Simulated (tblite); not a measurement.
## Run report: C4H7FSi, frequency calculation

C4H7FSi, SMILES FC1=C([SiH3])CC1, computed with GFN1-xTB, R-SCC (tblite 0.8.0).

The geometry was optimised with GFN1-xTB.

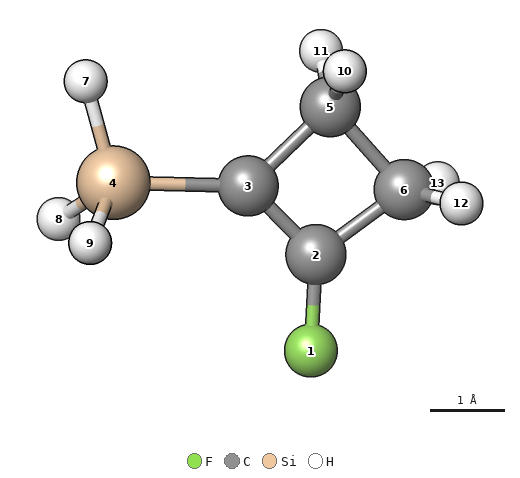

The structure (ball-and-stick view, seen at a tilt; atoms are numbered from 1 in the order of the input). Bond lengths as drawn: C–C 1.35 to 1.55 Å, C–F 1.32 Å, C–H 1.09 Å, C–Si 1.86 Å and H–Si 1.45 Å.

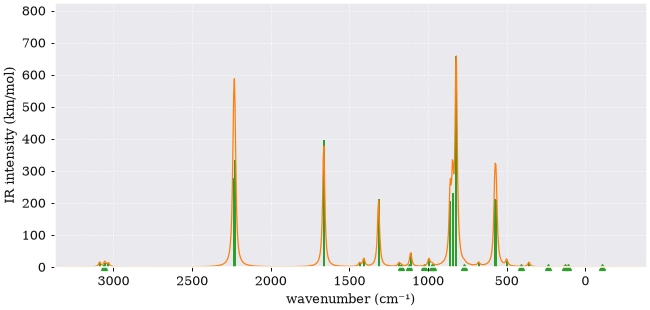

Harmonic infrared spectrum, unscaled: sticks (degenerate modes added up, dark ones marked on the axis) with a Lorentzian envelope of 16 cm⁻¹ full width, scaled to the tallest stick; imaginary modes are drawn at negative wavenumbers. 33 modes from 104i to 3088 cm⁻¹, 1 imaginary beyond 8i (104i cm⁻¹): a first-order saddle point, if the geometry is stationary. The strongest line is at 821 cm⁻¹ (659 km/mol).

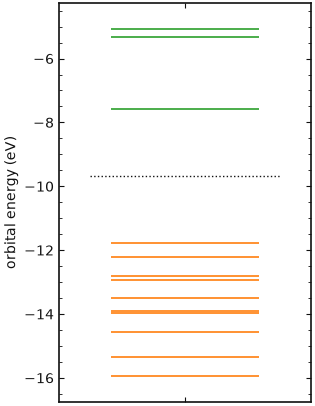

Orbital energies near the frontier; the dotted line parts filled from empty levels, and levels within 0.02 eV of each other stand side by side. Highest filled −11.78 eV, lowest empty −7.57 eV, 4.21 eV apart.

These pictures come from the run below.

Input (script.py):
```python
# GFN1-xTB harmonic vibrations
import json
import numpy as np
from tblite.interface import Calculator
from tblite.interface import symbols_to_numbers
from ase.data import atomic_masses

symbols = list(map(str, np.loadtxt("geom.xyz", skiprows=2, usecols=0, dtype=str, ndmin=1)))
numbers = np.array(symbols_to_numbers(symbols))
positions = np.loadtxt("geom.xyz", skiprows=2, usecols=(1, 2, 3), ndmin=2) / 0.529177210903

tb = Calculator("GFN1-xTB", numbers, positions, charge=0, uhf=0)
tb.set("verbosity", 0)
tb.set("accuracy", 1)
wfn = tb.singlepoint()
h = 0.1  # bohr
n = positions.size
H, D = np.zeros((n, n)), np.zeros((n, 3))
for a in range(n):
    g, d = [], []
    for sign in (1, -1):
        x = positions.ravel().copy()
        x[a] += sign * h
        tb.update(x.reshape(-1, 3))
        y = tb.singlepoint()
        g.append(y.get('gradient').ravel())
        d.append(y.get('dipole'))
    H[a], D[a] = (g[0] - g[1]) / (2 * h), (d[0] - d[1]) / (2 * h)
mass = np.repeat(atomic_masses[numbers], 3)
H = (H + H.T) / 2 / np.sqrt(np.outer(mass, mass))
# project out translations and rotations
com = positions - atomic_masses[numbers] @ positions / atomic_masses[numbers].sum()
T = [np.tile(v, len(numbers)) for v in np.eye(3)] + [np.cross(com, v).ravel() for v in np.eye(3)]
U, sv, _ = np.linalg.svd((np.array(T) * np.sqrt(mass)).T)
Q = U[:, (sv > 1e-3 * sv.max()).sum():]
w, V = np.linalg.eigh(Q.T @ H @ Q)
freq = np.sign(w) * np.sqrt(np.abs(w)) * 5140.487
inten = (((Q @ V).T / np.sqrt(mass)) @ D) ** 2
inten = inten.sum(axis=1) * 974.88
print(f"E = {wfn.get('energy'):.8f} Eh, max gradient {np.abs(wfn.get('gradient')).max():.2e} Eh/bohr")
print("mode   frequency/cm^-1   IR/(km/mol)")
for i, (v, s) in enumerate(zip(freq, inten), 1):
    print(f"{i:4d} {v:14.2f} {s:14.3f}")
zpe = freq[freq > 0].sum() / 2 / 219474.63
print(f"imaginary modes: {(freq < -10).sum()}, zero-point energy {zpe:.6f} Eh = {zpe * 27.211386:.4f} eV")
out = {k: np.asarray(wfn.get(k)).tolist() for k in ("energy", "gradient", "charges", "dipole", "orbital-energies", "orbital-occupations")}
out.update(symbols=symbols, positions=(positions * 0.529177210903).tolist(), frequencies=freq.tolist(), intensities=inten.tolist(), zpe=zpe)
json.dump(out, open("results.json", "w"))
```

File geom.xyz:
```
13
start geometry
F      0.914635    -2.037538     0.989893
C      0.777916    -0.851635     0.426159
C     -0.296369    -0.129437     0.051004
Si    -2.148045    -0.326126     0.085285
C      0.658582     0.985483    -0.443688
C      1.847529     0.099287     0.012146
H     -2.739298     0.855803    -0.516293
H     -2.546172    -1.502350    -0.666384
H     -2.618358    -0.458991     1.452192
H      0.571651     1.929434     0.095504
H      0.623455     1.169119    -1.518114
H      2.451511     0.512990     0.821173
H      2.502954    -0.246041    -0.788876
```

Command:
```bash
python script.py
```

Log:
```
E = -19.18708960 Eh, max gradient 2.81e-05 Eh/bohr
mode   frequency/cm^-1   IR/(km/mol)
   1        -103.60          0.378
   2         112.04          1.193
   3         130.16          2.393
   4         237.77          0.102
   5         358.57         14.687
   6         410.90          0.270
   7         499.70         20.017
   8         566.76        207.578
   9         575.12        211.721
  10         677.85         10.918
  11         768.16          4.419
  12         821.12        658.567
  13         843.41        231.733
  14         859.38        204.969
  15         969.71          2.742
  16         976.83          5.630
  17         994.45         23.620
  18        1027.51          0.054
  19        1110.29         45.076
  20        1121.45          0.242
  21        1170.56          4.779
  22        1184.36         11.783
  23        1314.66        213.241
  24        1407.90         25.733
  25        1434.76         11.526
  26        1663.03        395.373
  27        2225.72        120.020
  28        2230.20        333.395
  29        2236.74        277.610
  30        3032.75         12.129
  31        3054.04         12.407
  32        3058.28          5.162
  33        3087.58         15.051
imaginary modes: 1, zero-point energy 0.091495 Eh = 2.4897 eV
```

Key numbers:

- outcome: converged
- total energy: −19.187090 hartree
- basis functions: 43
- largest force: 0.001 eV/Å
- HOMO: −11.78 eV
- LUMO: −7.57 eV
- zero-point energy: 0.091495 hartree
- dipole moment: 2.34 D
- wavenumbers, lowest and highest: 104i and 3088 cm⁻¹
- hardware: 1 thread of Intel Xeon @ 2.50GHz (Skylake/Cascade Lake), 189 GiB of memory available, shared host
- wall time: 1.6 s
- peak memory: 0.066 GiB

Notes:

Settings chosen away from the usual ones: displacement. These settings are looser than, or depart from, a standard set-up, so the numbers are not reference values for this system.
